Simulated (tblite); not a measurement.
## Geometry relaxation of C$_{2}$H$_{10}$OSSi$_{2}$ (part 1 of 4)

System: C$_{2}$H$_{10}$OSSi$_{2}$.
Method: GFN2-xTB geometry optimisation, gas phase (tblite 0.8.0).

It belongs to a series of runs on one base structure; here: C replaced by Si.

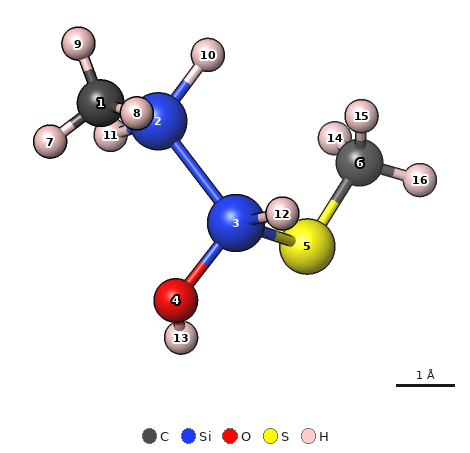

*The input geometry (ball-and-stick view, seen at a tilt; atoms are numbered from 1 in the order of the input).*

**The input**
```
{"job": {"kind": "relax", "xc": "GFN2-xTB", "basis": "xTB"}, "charge": 0, "multiplicity": 1}
C     -2.793800     0.170900     0.577700
Si    -1.134500     0.493600    -0.187900
Si     0.336700    -1.035600     0.589300
O     -0.204100    -2.547600    -0.025900
S      2.290100    -0.715100    -0.184300
C      2.849700     0.977000     0.085400
H     -3.286600    -0.601600    -0.041400
H     -2.657200    -0.141600     1.637200
H     -3.410000     1.086500     0.493900
H     -0.633100     1.822700     0.204700
H     -1.173200     0.461100    -1.647800
H      0.367100    -1.081500     2.047100
H      0.425900    -2.926500    -0.683500
H      2.820600     1.566000    -0.856200
H      2.262700     1.524300     0.856000
H      3.931900     0.956000     0.391800
```

The first line tells a small driver script what to run in tblite; the rest is the geometry in Å.

Run on 1 CPU thread, shared host.

Run as:
```bash
OMP_NUM_THREADS=1 python <driver script> task.json out
```

**Log**
```
step      E/eV     max force
  0    -549.31558    2.270
  1    -549.52459    1.309
  2    -549.59729    0.860
  3    -549.62079    0.596
  4    -549.67932    0.511
  5    -549.69347    0.410
  6    -549.71151    0.285
  7    -549.72230    0.237
  8    -549.73574    0.337
  9    -549.74587    0.275
 10    -549.75329    0.187
 11    -549.75855    0.145
 12    -549.76297    0.238
 13    -549.76646    0.224
 14    -549.76912    0.127
 15    -549.77114    0.100
 16    -549.77312    0.150
 17    -549.77539    0.164
 18    -549.77771    0.147
 19    -549.77988    0.122
 20    -549.78205    0.137
 21    -549.78435    0.171
 22    -549.78684    0.167
 23    -549.78945    0.141
 24    -549.79171    0.125
 25    -549.79349    0.135
 26    -549.79523    0.153
 27    -549.79721    0.134
 28    -549.79990    0.192
 29    -549.80334    0.191
 30    -549.80635    0.148
 31    -549.80751    0.323
 32    -549.80881    0.237
 33    -549.81069    0.103
 34    -549.81240    0.089
 35    -549.81594    0.107
 36    -549.81778    0.090
 37    -549.81908    0.175
 38    -549.82050    0.145
 39    -549.82357    0.140
 40    -549.82527    0.129
 41    -549.82660    0.091
 42    -549.82737    0.092
 43    -549.82826    0.121
 44    -549.82912    0.090
 45    -549.82995    0.039
 46    -549.83011    0.043
 47    -549.83057    0.049
 48    -549.83095    0.059
 49    -549.83144    0.061
 50    -549.83177    0.040
 51    -549.83205    0.038
 52    -549.83237    0.045
 53    -549.83283    0.069
 54    -549.83334    0.067
 55    -549.83376    0.053
 56    -549.83413    0.055
 57    -549.83464    0.059
 58    -549.83538    0.097
 59    -549.83625    0.100
 60    -549.83702    0.081
 61    -549.83766    0.063
 62    -549.83837    0.074
 63    -549.83949    0.110
 64    -549.84090    0.146
 65    -549.83730    0.305
 66    -549.84271    0.114
 67    -549.84339    0.052
 68    -549.84441    0.074
 69    -549.84495    0.071
 70    -549.84606    0.079
 71    -549.84726    0.077
 72    -549.84880    0.067
 73    -549.85008    0.063
 74    -549.85084    0.072
 75    -549.85147    0.083
 76    -549.85228    0.086
 77    -549.85304    0.070
 78    -549.85378    0.097
 79    -549.85432    0.118
 80    -549.85356    0.174
 81    -549.85490    0.099
 82    -549.85521    0.081
 83    -549.85463    0.220
 84    -549.85643    0.042
 85    -549.85682    0.047
 86    -549.85672    0.128
 87    -549.85734    0.041
 88    -549.85748    0.032
 89    -549.85768    0.032
 90    -549.85780    0.018
 91    -549.85818    0.030
 92    -549.85832    0.032
 93    -549.85842    0.037
 94    -549.85850    0.031
 95    -549.85863    0.027
 96    -549.85875    0.025
 97    -549.85887    0.026
 98    -549.85897    0.022
 99    -549.85905    0.024
100    -549.85915    0.026
101    -549.85929    0.027
102    -549.85939    0.019
103    -549.85943    0.017
104    -549.85946    0.014
105    -549.85950    0.015
106    -549.85953    0.013
107    -549.85956    0.010
108    -549.85957    0.010
```

**Trajectory as extended XYZ (Å, eV, eV/Å), 51 of the 109 frames kept, from step=0 to step=108**
```
16
Properties=species:S:1:pos:R:3:forces:R:3 step=0 energy=-549.31558
C    -2.7938    0.1709    0.5777   -0.7810   0.0920   0.0290
Si   -1.1345    0.4936   -0.1879    0.7590   0.5060  -0.3640
Si    0.3367   -1.0356    0.5893   -1.1030  -1.5150  -0.3020
O    -0.2041   -2.5476   -0.0259    1.8750   1.2690  -0.1590
S     2.2901   -0.7151   -0.1843    0.7740  -0.4340  -0.3440
C     2.8497    0.9770    0.0854    0.6240   1.3140   0.2920
H    -3.2866   -0.6016   -0.0414    0.0870   0.2400   0.7930
H    -2.6572   -0.1416    1.6372   -0.5500   0.1900  -0.8910
H    -3.4100    1.0865    0.4939    0.1830  -0.6380   0.3830
H    -0.6331    1.8227    0.2047   -0.1000   0.1190  -0.0740
H    -1.1732    0.4611   -1.6478   -0.1480   0.1600  -0.2090
H     0.3671   -1.0815    2.0471    0.2300  -0.2990   0.0900
H     0.4259   -2.9265   -0.6835   -0.9030   0.3150   0.9070
H     2.8206    1.5660   -0.8562   -0.2160  -0.5320   0.4790
H     2.2627    1.5243    0.8560    0.3530  -0.5970  -0.5030
H     3.9319    0.9560    0.3918   -1.0830  -0.1900  -0.1290
16
Properties=species:S:1:pos:R:3:forces:R:3 step=2 energy=-549.59729
C    -2.8063    0.1753    0.5734    0.3250   0.1310  -0.2840
Si   -1.1149    0.5086   -0.1977    0.0880   0.0800  -0.0780
Si    0.3073   -1.0789    0.5812    0.3160   0.7350   0.3150
O    -0.1535   -2.5014   -0.0189    0.1980  -0.3460  -0.1100
S     2.3153   -0.7259   -0.1935    0.1950   0.0070   0.0270
C     2.8647    1.0085    0.0913   -0.1990  -0.3000  -0.1160
H    -3.2872   -0.5971   -0.0145   -0.1830  -0.1480   0.2720
H    -2.6783   -0.1357    1.6086   -0.3250   0.0210  -0.1620
H    -3.4090    1.0694    0.5082   -0.2360   0.0230   0.2130
H    -0.6359    1.8299    0.2022   -0.0180   0.2510  -0.0320
H    -1.1792    0.4679   -1.6573   -0.1260   0.1670  -0.1920
H     0.3761   -1.0943    2.0484    0.1800  -0.3070  -0.0670
H     0.4079   -2.9244   -0.6654   -0.0390  -0.1480   0.0650
H     2.8124    1.5507   -0.8442   -0.1570  -0.0130  -0.1420
H     2.2713    1.5064    0.8436   -0.1240  -0.0980   0.1260
H     3.9017    0.9500    0.3904    0.1030  -0.0550   0.1650
16
Properties=species:S:1:pos:R:3:forces:R:3 step=4 energy=-549.67932
C    -2.7891    0.1883    0.5489   -0.3070  -0.0280   0.0850
Si   -1.0989    0.5248   -0.2115   -0.0570   0.1810  -0.1670
Si    0.3229   -1.0467    0.5963    0.4070  -0.0700  -0.3010
O    -0.1197   -2.4936   -0.0098    0.0270   0.2080   0.2760
S     2.3417   -0.7320   -0.1945   -0.0850  -0.1470   0.0820
C     2.8568    0.9975    0.0857    0.0260  -0.0940   0.0550
H    -3.3029   -0.6074    0.0199   -0.0320  -0.0140  -0.0700
H    -2.7145   -0.1311    1.5827    0.0770   0.0210   0.0990
H    -3.4283    1.0633    0.5320   -0.0590   0.0540  -0.0670
H    -0.6391    1.8556    0.1979   -0.0350   0.1740  -0.0640
H    -1.1929    0.4863   -1.6774   -0.0610   0.1470  -0.0420
H     0.3968   -1.1278    2.0463    0.1680  -0.2160   0.1630
H     0.4059   -2.9425   -0.6613    0.1430  -0.1110  -0.0540
H     2.7947    1.5424   -0.8508   -0.0800  -0.0290  -0.0230
H     2.2641    1.4887    0.8483   -0.1100  -0.1260   0.0150
H     3.8949    0.9432    0.4032   -0.0230   0.0510   0.0120
16
Properties=species:S:1:pos:R:3:forces:R:3 step=6 energy=-549.71151
C    -2.7959    0.1942    0.5398   -0.1530  -0.0470   0.1400
Si   -1.0940    0.5441   -0.2269   -0.1740  -0.0020   0.1050
Si    0.3538   -1.0292    0.5909    0.0190  -0.0620  -0.0500
O    -0.0924   -2.4820    0.0056    0.0810   0.0130   0.0460
S     2.3554   -0.7449   -0.1912    0.1130  -0.1060  -0.0100
C     2.8528    0.9871    0.0852   -0.0010   0.0080   0.0440
H    -3.3143   -0.6142    0.0354    0.0000   0.0390  -0.2180
H    -2.7305   -0.1266    1.5733    0.2260   0.0360   0.1700
H    -3.4438    1.0632    0.5414   -0.0300   0.0690  -0.1770
H    -0.6436    1.8818    0.1909   -0.0680   0.0820  -0.0960
H    -1.2051    0.5069   -1.6930   -0.0370   0.1360  -0.0120
H     0.4200   -1.1611    2.0520    0.1420  -0.0940  -0.0910
H     0.4082   -2.9561   -0.6556    0.0160   0.0680   0.1290
H     2.7793    1.5341   -0.8541   -0.0250  -0.0880   0.1080
H     2.2533    1.4692    0.8511   -0.0830  -0.1330  -0.0380
H     3.8891    0.9423    0.4113   -0.0240   0.0830  -0.0490
16
Properties=species:S:1:pos:R:3:forces:R:3 step=9 energy=-549.74587
C    -2.8192    0.1942    0.5482    0.1720   0.0440  -0.0580
Si   -1.1120    0.5609   -0.2274    0.0160  -0.0720   0.1020
Si    0.3840   -1.0150    0.5810   -0.2330   0.0850   0.1180
O    -0.0631   -2.4740    0.0277   -0.0690  -0.1240  -0.0300
S     2.3849   -0.7695   -0.1894    0.1610   0.0110  -0.0370
C     2.8478    0.9720    0.0905   -0.0190  -0.0670   0.0040
H    -3.3243   -0.6135    0.0213    0.0410   0.0990   0.0250
H    -2.7158   -0.1168    1.5867   -0.0080   0.0630  -0.0680
H    -3.4623    1.0709    0.5261    0.0090  -0.0880  -0.0300
H    -0.6592    1.9151    0.1699   -0.1240  -0.0820  -0.0870
H    -1.2219    0.5458   -1.7044   -0.0350   0.0850   0.1580
H     0.4625   -1.2037    2.0432    0.1100   0.0540  -0.1930
H     0.4170   -2.9614   -0.6361    0.0520   0.0410   0.0550
H     2.7612    1.5163   -0.8456   -0.0300  -0.0290   0.0110
H     2.2294    1.4333    0.8512   -0.0680  -0.0930   0.0240
H     3.8835    0.9544    0.4132    0.0250   0.0740   0.0050
16
Properties=species:S:1:pos:R:3:forces:R:3 step=11 energy=-549.75855
C    -2.8197    0.1964    0.5496    0.0850   0.0460  -0.0690
Si   -1.1189    0.5628   -0.2207    0.1120   0.0020  -0.0380
Si    0.3813   -1.0086    0.5811    0.0380  -0.0560  -0.1240
O    -0.0580   -2.4763    0.0364   -0.1100  -0.0200   0.0120
S     2.4046   -0.7795   -0.1906   -0.1070  -0.0270   0.0440
C     2.8455    0.9629    0.0935    0.0060  -0.0200   0.0010
H    -3.3245   -0.6062    0.0152    0.0570   0.0310   0.0870
H    -2.7081   -0.1088    1.5892   -0.0900   0.0420  -0.0910
H    -3.4680    1.0687    0.5163    0.0260  -0.0530   0.0310
H    -0.6740    1.9222    0.1558   -0.0900  -0.0480  -0.0250
H    -1.2306    0.5666   -1.6973   -0.0320   0.0370   0.1370
H     0.4866   -1.2157    2.0280    0.0880   0.0800  -0.0010
H     0.4253   -2.9604   -0.6254    0.0780   0.0070   0.0020
H     2.7525    1.5073   -0.8407   -0.0430   0.0040  -0.0300
H     2.2156    1.4125    0.8523   -0.0300  -0.0820   0.0310
H     3.8826    0.9649    0.4134    0.0100   0.0590   0.0340
16
Properties=species:S:1:pos:R:3:forces:R:3 step=13 energy=-549.76646
C    -2.8126    0.2012    0.5453   -0.0330   0.0080   0.0010
Si   -1.1147    0.5630   -0.2181    0.0690   0.0080  -0.0280
Si    0.3800   -1.0084    0.5748    0.1400  -0.1330  -0.1130
O    -0.0616   -2.4806    0.0402   -0.0650   0.0200  -0.0280
S     2.4107   -0.7869   -0.1890   -0.1160  -0.0330   0.0300
C     2.8442    0.9568    0.0952   -0.0090   0.0160   0.0020
H    -3.3205   -0.6002    0.0179    0.0460  -0.0680   0.0100
H    -2.7104   -0.1010    1.5839   -0.0450   0.0100   0.0100
H    -3.4695    1.0639    0.5129    0.0230   0.0640   0.0030
H    -0.6890    1.9233    0.1459   -0.0140   0.0620   0.0420
H    -1.2380    0.5814   -1.6844   -0.0250   0.0040  -0.0330
H     0.5072   -1.2162    2.0173    0.0590   0.0920   0.0560
H     0.4345   -2.9585   -0.6175    0.0470  -0.0090   0.0130
H     2.7442    1.5016   -0.8392   -0.0410  -0.0060   0.0020
H     2.2057    1.3942    0.8549    0.0030  -0.0560   0.0140
H     3.8822    0.9751    0.4160   -0.0380   0.0200   0.0210
16
Properties=species:S:1:pos:R:3:forces:R:3 step=15 energy=-549.77114
C    -2.8098    0.2047    0.5425   -0.0290  -0.0130   0.0260
Si   -1.1082    0.5635   -0.2176   -0.0050  -0.0030   0.0260
Si    0.3874   -1.0143    0.5662   -0.0030  -0.0350   0.0600
O    -0.0673   -2.4837    0.0393   -0.0140  -0.0070  -0.0830
S     2.4094   -0.7933   -0.1868    0.0690  -0.0030  -0.0500
C     2.8421    0.9530    0.0962   -0.0420  -0.0130   0.0020
H    -3.3153   -0.6009    0.0201    0.0360  -0.0640  -0.0240
H    -2.7147   -0.0954    1.5815   -0.0080   0.0030   0.0500
H    -3.4693    1.0653    0.5107    0.0320   0.0720  -0.0310
H    -0.6992    1.9285    0.1426    0.0240   0.0700   0.0620
H    -1.2445    0.5911   -1.6793   -0.0120  -0.0110  -0.0990
H     0.5241   -1.2109    2.0133    0.0330   0.0930  -0.0010
H     0.4427   -2.9581   -0.6111    0.0160  -0.0410   0.0210
H     2.7361    1.4976   -0.8382   -0.0380  -0.0140   0.0240
H     2.1993    1.3793    0.8577   -0.0040  -0.0140   0.0170
H     3.8795    0.9825    0.4191   -0.0550  -0.0200   0.0000
16
Properties=species:S:1:pos:R:3:forces:R:3 step=17 energy=-549.77539
C    -2.8103    0.2066    0.5424    0.0330  -0.0120   0.0130
Si   -1.1032    0.5647   -0.2160   -0.0540   0.0310   0.0000
Si    0.3948   -1.0225    0.5615   -0.1060   0.0930   0.0840
O    -0.0739   -2.4862    0.0326    0.0220  -0.0010  -0.0870
S     2.4131   -0.8000   -0.1888    0.1340  -0.0050  -0.0830
C     2.8368    0.9481    0.0974   -0.0480  -0.0380   0.0080
H    -3.3075   -0.6063    0.0201    0.0240   0.0140   0.0040
H    -2.7190   -0.0899    1.5837   -0.0070   0.0150   0.0230
H    -3.4662    1.0721    0.5058    0.0440  -0.0170  -0.0460
H    -0.7066    1.9387    0.1444    0.0250  -0.0220   0.0450
H    -1.2512    0.5994   -1.6820    0.0140  -0.0190  -0.0080
H     0.5427   -1.1988    2.0105    0.0190   0.0620  -0.0070
H     0.4522   -2.9618   -0.6039    0.0040  -0.0740   0.0180
H     2.7253    1.4929   -0.8355   -0.0410   0.0000   0.0180
H     2.1926    1.3643    0.8619   -0.0350   0.0150   0.0280
H     3.8728    0.9877    0.4218   -0.0280  -0.0420  -0.0110
16
Properties=species:S:1:pos:R:3:forces:R:3 step=19 energy=-549.77988
C    -2.8085    0.2080    0.5433    0.0580  -0.0030   0.0040
Si   -1.1010    0.5685   -0.2148   -0.0390   0.0460  -0.0380
Si    0.3966   -1.0270    0.5599   -0.0210   0.1070  -0.0540
O    -0.0800   -2.4866    0.0197    0.0490   0.0710  -0.0420
S     2.4245   -0.8083   -0.1963   -0.0230  -0.0270  -0.0280
C     2.8278    0.9408    0.0996   -0.0240  -0.0180   0.0160
H    -3.2969   -0.6113    0.0208    0.0010   0.0650   0.0260
H    -2.7246   -0.0826    1.5875    0.0010   0.0250  -0.0030
H    -3.4593    1.0781    0.4969    0.0240  -0.0830  -0.0470
H    -0.7129    1.9479    0.1502    0.0250  -0.0900   0.0250
H    -1.2575    0.6067   -1.6850    0.0350  -0.0200   0.0790
H     0.5646   -1.1803    2.0079    0.0050   0.0180   0.0130
H     0.4636   -2.9717   -0.5951   -0.0010  -0.0740   0.0320
H     2.7102    1.4878   -0.8310   -0.0440   0.0170   0.0170
H     2.1829    1.3486    0.8684   -0.0470   0.0050   0.0140
H     3.8628    0.9903    0.4241    0.0000  -0.0400  -0.0150
16
Properties=species:S:1:pos:R:3:forces:R:3 step=22 energy=-549.78684
C    -2.7979    0.2095    0.5454   -0.0210   0.0040   0.0040
Si   -1.1008    0.5779   -0.2168    0.0750  -0.0650   0.0350
Si    0.3980   -1.0197    0.5502    0.1230  -0.0110  -0.0780
O    -0.0812   -2.4743   -0.0061    0.0290   0.0850  -0.0110
S     2.4342   -0.8221   -0.2109   -0.1590   0.0360   0.0380
C     2.8113    0.9290    0.1048    0.0010   0.0180   0.0010
H    -3.2820   -0.6109    0.0254   -0.0250  -0.0190  -0.0030
H    -2.7317   -0.0687    1.5932    0.0460   0.0220   0.0130
H    -3.4471    1.0760    0.4775   -0.0570   0.0000  -0.0190
H    -0.7160    1.9487    0.1641    0.0500  -0.0110   0.0220
H    -1.2607    0.6130   -1.6806    0.0250   0.0030  -0.0090
H     0.5946   -1.1497    2.0033   -0.0330  -0.0120  -0.0860
H     0.4790   -2.9968   -0.5762   -0.0140   0.0020   0.0930
H     2.6818    1.4832   -0.8208   -0.0280   0.0120   0.0330
H     2.1633    1.3266    0.8790   -0.0040  -0.0490  -0.0180
H     3.8476    0.9872    0.4247   -0.0100  -0.0140  -0.0140
```

Cost: the GFN2-xTB geometry optimisation behind this (16 atoms in its input) took 0.67 s (wall time) on one thread of Arm Neoverse V2, with a peak memory of 0.18 GiB. The machine was shared, so the time is rough.
